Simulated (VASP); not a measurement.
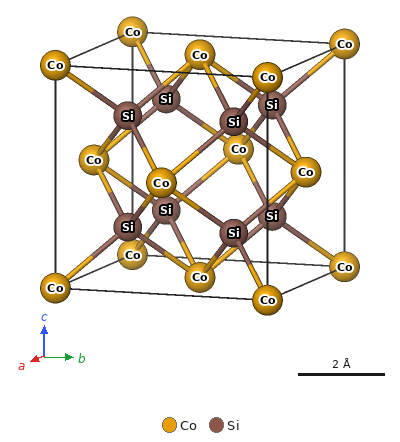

Fig. 1: The structure (ball-and-stick view of the cell 4 times as large as that of the calculation, set on its symmetry axes, seen slightly off an axis). Near neighbours in the crystal (not all of them lie inside the picture): Co has 8 Si at 2.30 Å; Si has 4 Co at 2.30 Å.

CoSi₂: potential calculation

System: CoSi₂ (Fm-3m, 3 atoms in the cell).
Method: Kohn-Sham DFT of a periodic cell, r2SCAN with rVV10, VASP PAW PBE potentials, recommended, no spin polarisation (VASP 6.6.1).

The structure was built on a prototype by a generator; it need not be a known phase. It belongs to a series of runs on one base structure; here: ladder = r2scan-rvv10.

### OSZICAR
```
N       E                     dE             d eps       ncg     rms          rms(c)
DAV:   1     0.598323776383E+02    0.59832E+02   -0.73451E+03  2496   0.142E+03
DAV:   2    -0.310294041031E+02   -0.90862E+02   -0.84946E+02  2516   0.266E+02
DAV:   3    -0.354176184717E+02   -0.43882E+01   -0.42170E+01  3168   0.688E+01
DAV:   4    -0.355227335505E+02   -0.10512E+00   -0.10439E+00  3000   0.983E+00
DAV:   5    -0.355261292473E+02   -0.33957E-02   -0.33952E-02  3372   0.191E+00    0.163E+01
DAV:   6    -0.368483969298E+02   -0.13223E+01   -0.46189E+01  2892   0.153E+02    0.183E+01
DAV:   7    -0.316818082591E+02    0.51666E+01   -0.16501E+01  3192   0.110E+02    0.462E+00
DAV:   8    -0.317477776560E+02   -0.65969E-01   -0.15514E+00  3772   0.166E+01    0.335E+00
DAV:   9    -0.317085523241E+02    0.39225E-01   -0.33036E-01  3108   0.132E+01    0.662E-01
DAV:  10    -0.317145153343E+02   -0.59630E-02   -0.12247E-02  2844   0.113E+00    0.514E-01
DAV:  11    -0.317125047670E+02    0.20106E-02   -0.78202E-03  3216   0.186E+00    0.899E-02
DAV:  12    -0.317131939684E+02   -0.68920E-03   -0.19639E-03  3028   0.784E-01    0.586E-02
DAV:  13    -0.317134108876E+02   -0.21692E-03   -0.32132E-04  3036   0.319E-01    0.206E-02
DAV:  14    -0.317133811258E+02    0.29762E-04   -0.33210E-05  3072   0.103E-01    0.642E-03
DAV:  15    -0.317133946388E+02   -0.13513E-04   -0.13493E-06  1924   0.157E-02    0.513E-03
DAV:  16    -0.317133885914E+02    0.60474E-05   -0.13445E-06  1436   0.253E-02    0.854E-04
DAV:  17    -0.317133900192E+02   -0.14278E-05   -0.26523E-07  1376   0.104E-02    0.666E-04
DAV:  18    -0.317133900272E+02   -0.80236E-08   -0.12424E-07  1360   0.538E-03
   1 F= -.31713390E+02 E0= -.31713192E+02  d E =-.593626E-03
```

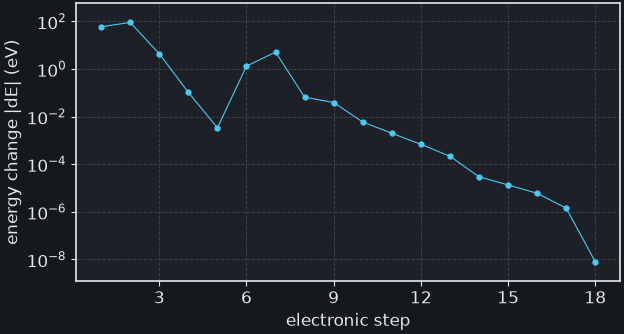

Fig. 2: Convergence of the self-consistent field: energy change |dE| against the electronic step. It takes 18 electronic steps. The density is held fixed in the first few steps, and dE rises again when its update begins.

### Parts of OUTCAR
```
SYSTEM = CoSi2
   PREC = Accurate
   ENCUT = 520
   EDIFF = 1E-6
   ISMEAR = 1
   LREAL = .FALSE.
   LASPH = .TRUE.
   NELM = 120
   ISIF = 2
   METAGGA = R2SCAN
   IVDW_NL = 2
   BPARAM = 11.95

 ion  position               nearest neighbor table
   1  0.000  0.000  0.000-   3 2.30   3 2.30   3 2.30   2 2.30   3 2.30   2 2.30   2 2.30   2 2.30

   2  0.250  0.250  0.250-   1 2.30   1 2.30   1 2.30   1 2.30   3 2.65   3 2.65   3 2.65   3 2.65
                             3 2.65   3 2.65
   3  0.750  0.750  0.750-   1 2.30   1 2.30   1 2.30   1 2.30   2 2.65   2 2.65   2 2.65   2 2.65
                             2 2.65   2 2.65

  LATTYP: Found a face centered cubic cell.
 ALAT       =     5.3066127980

  Lattice vectors:

 A1 = (   0.0000000000,   2.6533063990,   2.6533063990)
 A2 = (   2.6533063990,   0.0000000000,   2.6533063990)
 A3 = (   2.6533063990,   2.6533063990,   0.0000000000)

Analysis of symmetry for initial positions (statically):
=====================================================================
 Subroutine PRICEL returns:
 Original cell was already a primitive cell.

 Routine SETGRP: Setting up the symmetry group for a
 face centered cubic supercell.

 Subroutine GETGRP returns: Found 48 space group operations
 (whereof 48 operations were pure point group operations)
 out of a pool of 48 trial point group operations.

The static configuration has the point symmetry O_h .

Analysis of symmetry for dynamics (positions and initial velocities):
=====================================================================
 Subroutine PRICEL returns:
 Original cell was already a primitive cell.

 Routine SETGRP: Setting up the symmetry group for a
 face centered cubic supercell.

 Subroutine GETGRP returns: Found 48 space group operations
 (whereof 48 operations were pure point group operations)
 out of a pool of 48 trial point group operations.

The dynamic configuration has the point symmetry O_h .

 Subroutine INISYM returns: Found 48 space group operations
 (whereof 48 operations are pure point group operations),
 and found     1 'primitive' translations

----------------------------------------------------------------------------------------

                                     Primitive cell

  volume of cell :      37.3587

  direct lattice vectors                    reciprocal lattice vectors
     0.000000000  2.653306399  2.653306399    -0.188444124  0.188444124  0.188444124
     2.653306399  0.000000000  2.653306399     0.188444124 -0.188444124  0.188444124
     2.653306399  2.653306399  0.000000000     0.188444124  0.188444124 -0.188444124

  length of vectors
     3.752341895  3.752341895  3.752341895     0.326394797  0.326394797  0.326394797

  position of ions in fractional coordinates (direct lattice)
     0.000000000  0.000000000  0.000000000
     0.250000000  0.250000000  0.250000000
     0.750000000  0.750000000  0.750000000

  ion indices of the primitive-cell ions
   primitive index   ion index
                 1           1
                 2           2
                 3           3

----------------------------------------------------------------------------------------

 KPOINTS: regular mesh

Automatic generation of k-mesh.
 Grid dimensions read from file:
 generate k-points for:   14   14   14

 Generating k-lattice:

  Cartesian coordinates                     Fractional coordinates (reciprocal lattice)
    -0.013460295  0.013460295  0.013460295     0.071428571  0.000000000  0.000000000
     0.013460295 -0.013460295  0.013460295     0.000000000  0.071428571  0.000000000
     0.013460295  0.013460295 -0.013460295     0.000000000  0.000000000  0.071428571

  Length of vectors
     0.023313914  0.023313914  0.023313914

  Shift w.r.t. Gamma in fractional coordinates (k-lattice)
     0.000000000  0.000000000  0.000000000

 Subroutine IBZKPT returns following result:
 ===========================================

 Found    104 irreducible k-points:

 Following reciprocal coordinates:
            Coordinates               Weight
  0.000000  0.000000  0.000000      1.000000
  0.071429  0.000000  0.000000      8.000000
  0.142857  0.000000  0.000000      8.000000
  0.214286  0.000000  0.000000      8.000000
  0.285714  0.000000  0.000000      8.000000
  0.357143  0.000000  0.000000      8.000000
  0.428571  0.000000  0.000000      8.000000
  0.500000  0.000000  0.000000      4.000000
  0.071429  0.071429  0.000000      6.000000
  0.142857  0.071429  0.000000     24.000000
  0.214286  0.071429  0.000000     24.000000
  0.285714  0.071429  0.000000     24.000000
  0.357143  0.071429  0.000000     24.000000
  0.428571  0.071429  0.000000     24.000000
  0.500000  0.071429  0.000000     24.000000
 -0.428571  0.071429  0.000000     24.000000
 -0.357143  0.071429  0.000000     24.000000
 -0.285714  0.071429  0.000000     24.000000
 -0.214286  0.071429  0.000000     24.000000
 -0.142857  0.071429  0.000000     24.000000
 -0.071429  0.071429  0.000000     12.000000
  0.142857  0.142857  0.000000      6.000000
  0.214286  0.142857  0.000000     24.000000
  0.285714  0.142857  0.000000     24.000000
 [... further k-points ...]
   k-points           NKPTS =    104   k-points in BZ     NKDIM =    104   number of bands    NBANDS=     12
   number of dos      NEDOS =    301   number of ions     NIONS =      3
   total plane-waves  NPLWV =  21952
   dimension x,y,z NGX =    28 NGY =   28 NGZ =   28
   dimension x,y,z NGXF=    56 NGYF=   56 NGZF=   56
   ions per type =               1   2
   NGX,Y,Z   is equivalent  to a cutoff of  12.41, 12.41, 12.41 a.u.
   NGXF,Y,Z  is equivalent  to a cutoff of  24.81, 24.81, 24.81 a.u.
 SYSTEM =  CoSi2
   PREC   = accura    normal or accurate (medium, high low for compatibility)
   ISTART =      0    job   : 0-new  1-cont  2-samecut
   ICHARG =      2    charge: 1-file 2-atom 10-const
   ISPIN  =      1    spin polarized calculation?
   LNONCOLLINEAR =      F non collinear calculations
   LSORBIT =      F    spin-orbit coupling
   LASPH  =      T    aspherical Exc in radial PAW
   ENCUT  =  520.0 eV  38.22 Ry    6.18 a.u.   6.98  6.98  6.98*2*pi/ulx,y,z
   NELM   =    120;   NELMIN=  2; NELMDL= -5     # of ELM steps
   EDIFF  = 0.1E-05   stopping-criterion for ELM
   LREAL  =      F    real-space projection
   EDIFFG = 0.1E-04   stopping-criterion for IOM
   NSW    =      0    number of steps for IOM
   IBRION =     -1    ionic relax: 0-MD 1-quasi-New 2-CG
   NFREE  =      0    steps in history (QN), initial steepest desc. (CG)
   ISIF   =      2    stress and relaxation
   ISYM   =      2    0-nonsym 1-usesym 2-fastsym
   POTIM  = 0.5000    time-step for ionic-motion
   TEBEG  =    0.0;   TEEND  =   0.0 temperature during run
   PSTRESS=    0.0 pullay stress
   NELECT =      17.0000    total number of electrons
   NUPDOWN=      -1.0000    fix difference up-down
   EMIN   =  10.00;   EMAX   =-10.00  energy-range for DOS
   EFERMI =   0.00;   METHOD = LEGACY
   ISMEAR =     1;   SIGMA  =   0.10  broadening in eV -4-tet -1-fermi 0-gaus
   EFERMI_NEDOS =   21; number of points for ismear=-14 and -15
   IALGO  =     38    algorithm
   IMIX   =      4    mixing-type and parameters
     AMIX     =   0.40;   BMIX     =  1.00
     AMIX_MAG =   1.60;   BMIX_MAG =  1.00
  volume/ion in A,a.u.               =      12.45        84.04
  Fermi-wavevector in a.u.,A,eV,Ry     =   1.259197  2.379538 21.573091  1.585577
  Thomas-Fermi vector in A             =   2.392769
   LORBIT       =      0    0 simple, 1 ext, 2 COOP (PROOUT), +10 PAW based schemes
   METAGGA = R2SCAN    functional components
   LHFCALC =     F    Hartree Fock is set to
   AEXX    =    0.0000 exact exchange contribution
   IVDW_NL    =     2    kernel type
   BPARAM     =11.9500
   IVDW    =     0    specifies the selected vdW correction
   LEPSILON=     F    determine dielectric tensor
   LRPA    =     F    only Hartree local field effects (RPA)
 non-spin polarized calculation
 Methfessel and Paxton  Order N= 1 SIGMA  =   0.10
  energy-cutoff  :      520.00
  volume of cell :       37.36
 maximum number of plane-waves:      1020
   NGX = 13   NGY = 13   NGZ = 13

 number of electron      17.0000006 magnetization

 Free energy of the ion-electron system (eV)
  ---------------------------------------------------
  ext. energy  EPLUGINS =         0.00000000
  ---------------------------------------------------
  free energy    TOTEN  =       -31.71339003 eV

  energy without entropy =      -31.71279640  energy(sigma->0) =      -31.71319215

 E-fermi :  10.3823     XC(G=0): -12.7021     alpha+bet :-17.9887

 val. band max:       10.3754801743   @ k =  -0.2857   0.2143   0.0714
 cond. band min:      10.3849573478   @ k =   0.3571   0.0714   0.0000
 fundamental gap:      0.0094771735
 Fermi energy:        10.3823286133

 k-point     1 :       0.0000    0.0000    0.0000
  band No.  band energies     occupation
      1      -3.6476      2.00000
      2       5.9822      2.00000
      3       5.9822      2.00000
      4       5.9822      2.00000
      5       8.2580      2.00000
      6       8.2580      2.00000
      7      11.9233     -0.00000
      8      13.9631      0.00000
      9      13.9631      0.00000
     10      14.1103      0.00000
     11      14.1103      0.00000
     12      14.1103      0.00000

 k-point     2 :       0.0714    0.0000    0.0000
  band No.  band energies     occupation
      1      -3.5641      2.00000
      2       5.7918      2.00000
      3       6.0124      2.00000
      4       6.0124      2.00000
      5       8.2329      2.00000
      6       8.2329      2.00000
      7      11.8874     -0.00000
      8      12.7784      0.00000
      9      13.3425      0.00000
     10      13.3425      0.00000
     11      14.7608      0.00000
     12      14.7608      0.00000

 k-point     3 :       0.1429    0.0000    0.0000
  band No.  band energies     occupation
      1      -3.3148      2.00000
      2       5.2589      2.00000
      3       6.0972      2.00000
      4       6.0972      2.00000
      5       8.1731      2.00000
      6       8.1731      2.00000
      7      11.0041     -0.00000
      8      12.6721      0.00000
      9      12.6721      0.00000
     10      12.7025      0.00000
     11      15.1573      0.00000
     12      15.1573      0.00000

 k-point     4 :       0.2143    0.0000    0.0000
  band No.  band energies     occupation
      1      -2.9033      2.00000
      2       4.4617      2.00000
      3       6.2187      2.00000
      4       6.2187      2.00000
      5       8.1204      2.00000
      6       8.1204      2.00000
      7       9.9344      2.00000
      8      11.9857     -0.00000
      9      11.9857     -0.00000
     10      13.1067      0.00000
     11      14.8049      0.00000
     12      14.8049      0.00000

 k-point     5 :       0.2857    0.0000    0.0000
  band No.  band energies     occupation
      1      -2.3359      2.00000
      2       3.4824      2.00000
      3       6.3448      2.00000
      4       6.3448      2.00000
      5       8.1316      2.00000
      6       8.1316      2.00000
      7       9.0999      2.00000
      8      11.2875     -0.00000
      9      11.2875     -0.00000
     10      13.4540      0.00000
     11      14.4560      0.00000
     12      14.4560      0.00000

 [... the levels of 18 k-points are left out ...]

 k-point    24 :       0.2857    0.1429    0.0000
  band No.  band energies     occupation
      1      -2.4403      2.00000
      2       4.1919      2.00000
      3       6.1201      2.00000
      4       6.2147      2.00000
      5       7.3886      2.00000
      6       8.4598      2.00000
      7       9.4390      2.00000
      8      10.4948     -0.06737
      9      11.1927     -0.00000
     10      12.7329      0.00000
     11      14.8978      0.00000
     12      15.8133      0.00000

 [... further k-points ...]

------------------------ aborting loop because EDIFF is reached ----------------------------------------

  FORCE on cell =-STRESS in cart. coord.  units (eV):
  Direction    XX          YY          ZZ          XY          YZ          ZX
  --------------------------------------------------------------------------------------
  -------------------------------------------------------------------------------------
  Total        0.0163172      0.0163172      0.0163172     -0.0000000     -0.0000000     -0.0000000
  in kB        0.6997849      0.6997849      0.6997849     -0.0000000     -0.0000000     -0.0000000
  external PRESSURE =       0.6997849 kB  Pullay stress =       0.0000000 kB

 VOLUME and BASIS-vectors are now :
 -----------------------------------------------------------------------------
  energy-cutoff  :      520.00
  volume of cell :       37.36
      direct lattice vectors                 reciprocal lattice vectors
     0.000000000  2.653306399  2.653306399    -0.188444124  0.188444124  0.188444124
     2.653306399  0.000000000  2.653306399     0.188444124 -0.188444124  0.188444124
     2.653306399  2.653306399  0.000000000     0.188444124  0.188444124 -0.188444124

 POSITION                                       TOTAL-FORCE (eV/Angst)
 -----------------------------------------------------------------------------------
      0.00000      0.00000      0.00000         0.000000      0.000000      0.000000
      1.32665      1.32665      1.32665         0.000000      0.000000      0.000000
      3.97996      3.97996      3.97996        -0.000000     -0.000000     -0.000000
 -----------------------------------------------------------------------------------
    total drift:                               -0.000000     -0.000000      0.000000

  FREE ENERGIE OF THE ION-ELECTRON SYSTEM (eV)
  ---------------------------------------------------
  free  energy   TOTEN  =       -31.7133900272 eV

  energy  without entropy=      -31.7127964013  energy(sigma->0) =      -31.71319215
```

### CONTCAR
```
CoSi2
   1.00000000000000
     0.0000000000000000    2.6533063989999999    2.6533063989999999
     2.6533063989999999    0.0000000000000000    2.6533063989999999
     2.6533063989999999    2.6533063989999999    0.0000000000000000
  Co              Si
     1     2
Direct
     0.0000000000000000    0.0000000000000000    0.0000000000000000
     0.2500000000000000    0.2500000000000000    0.2500000000000000
     0.7500000000000000    0.7500000000000000    0.7500000000000000

  0.00000000E+00  0.00000000E+00  0.00000000E+00
  0.00000000E+00  0.00000000E+00  0.00000000E+00
  0.00000000E+00  0.00000000E+00  0.00000000E+00
```

This output came from the following input.

### INCAR
```
SYSTEM = CoSi2
  PREC = Accurate
  ENCUT = 520
  EDIFF = 1E-6
  ISMEAR = 1
  SIGMA = 0.1
  LREAL = .FALSE.
  LASPH = .TRUE.
  NELM = 120
  ALGO = Normal
  ISIF = 2
  LWAVE = .FALSE.
  LCHARG = .TRUE.
  METAGGA = R2SCAN
  LMIXTAU = .TRUE.
  LUSE_VDW = .TRUE.
  IVDW_NL = 2
  BPARAM = 11.95
  CPARAM = 0.0093
  LVHAR = .TRUE.
```

### KPOINTS
```
regular mesh
0
G
  14 14 14
  0 0 0
```

### POSCAR
```
CoSi2                                   
1.0
    0.0000000000      2.6533063990      2.6533063990
    2.6533063990      0.0000000000      2.6533063990
    2.6533063990      2.6533063990     -0.0000000000
  Co              Si            
     1     2
Direct
     0.0000000000000000    0.0000000000000000    0.0000000000000000
     0.2500000000000000    0.2500000000000000    0.2500000000000000
     0.7500000000000000    0.7500000000000000    0.7500000000000000
```

Command:
```bash
cat potpaw_PBE.64/Co/POTCAR potpaw_PBE.64/Si/POTCAR > POTCAR
mpirun -np 1 vasp_std > vasp.out
```

### Results in brief

| quantity | value |
| --- | --- |
| outcome | converged |
| space group (tolerance 0.01 Å) | Fm-3m (225) |
| electrons treated | 17 |
| free energy | −31.7134 eV |
| Fermi energy of the self-consistent step | 10.382 eV |
| gap on the k-point mesh | none (metallic) |
| pressure | 0.07 GPa |
| largest force (length of the vector) | under 0.001 eV/Å |
| hardware | 1 thread of Intel Xeon (Granite Rapids), 64 GiB of memory available, shared host |
| wall time | 1.9 min |
| peak memory | 0.3 GiB |

### Remarks

The run has no spin polarisation, so a magnetic state may lie lower.
